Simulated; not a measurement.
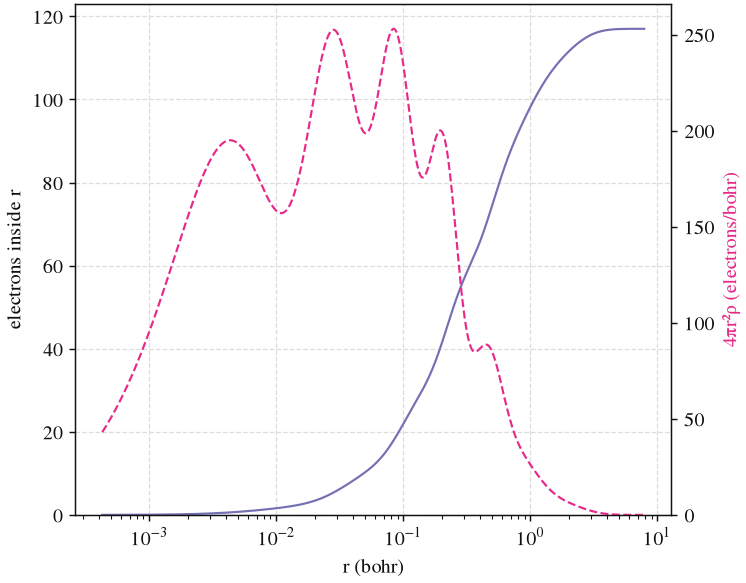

Og⁺ (Z = 118, 117 electrons) in the configuration [Xe] 4f14 5d10 5f14 6s2 6p5 6d10 7s2 7p6 (high spin). Method: scalar-relativistic Kohn-Sham, LDA (Slater exchange, Perdew-Wang correlation), spin-polarised, spherical densities, finite nucleus; computed with the in-house radial solver.

The plot shows the number of electrons inside radius r (solid) and the radial density 4πr²ρ (dashed).

Q: What does the plot show?

Answer: The count levels off at 117 electrons. Half of them lie within 0.317 bohr, 90 % within 1.36 bohr and 99 % within 3.15 bohr. The radial density has minima at 0.0110, 0.0506, 0.142 and 0.368 bohr, where the count stands at 1.8, 10.4, 30.2 and 62.9; these part the shells that the density resolves.

The run behind this needed 0.39 s of wall time on one thread (processor not recorded).
